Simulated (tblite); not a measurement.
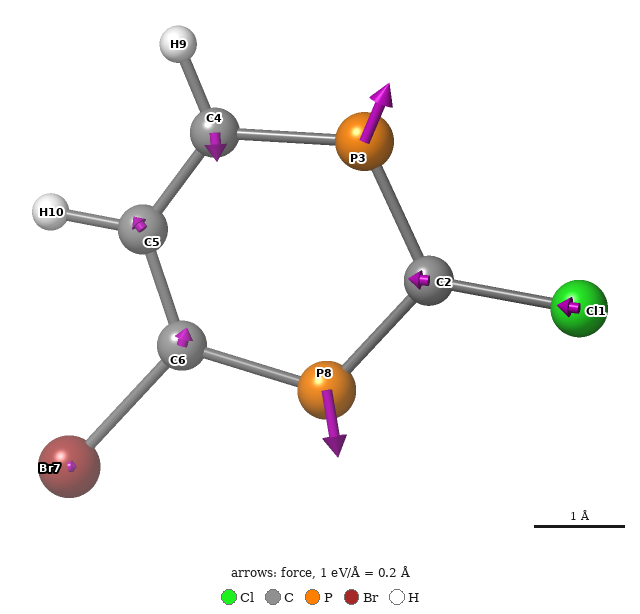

Starting geometry of C4H2BrClP2 with the computed forces as purple arrows. The picture is a ball-and-stick view, seen at a tilt.

All numbers below come from GFN2-xTB geometry optimisation, gas phase (tblite). 

Question: Is this structure relaxed? If not, where do the atoms go?

Answer: It isn't relaxed: the largest force vector, on P8, is 3.86 eV/Å. The final displacements follow the starting forces only in part (cosine between the two patterns 0.69). The atom that moves furthest after the best rigid fit is Cl1 (0.27 Å). By element the largest moves are Cl 0.27 Å, C 0.24 Å, P 0.19 Å, H 0.10 Å, Br 0.06 Å. Some distances before and after: P3–P8 2.848 → 3.199 Å, Cl1–C2 1.769 → 1.743 Å, C2–P3 1.723 → 1.742 Å, C2–P8 1.728 → 1.739 Å. Among the angles between lasting bonds that change: P3–C2–P8 111.2° → 133.5°, C2–P8–C6 117.7° → 100.3°, C2–P3–C4 117.5° → 101.3°. The energy falls by 100.3 kJ/mol in 18 geometry steps. Cost: 0.27 s on 1 thread of Arm Neoverse N1, with other jobs on the host.
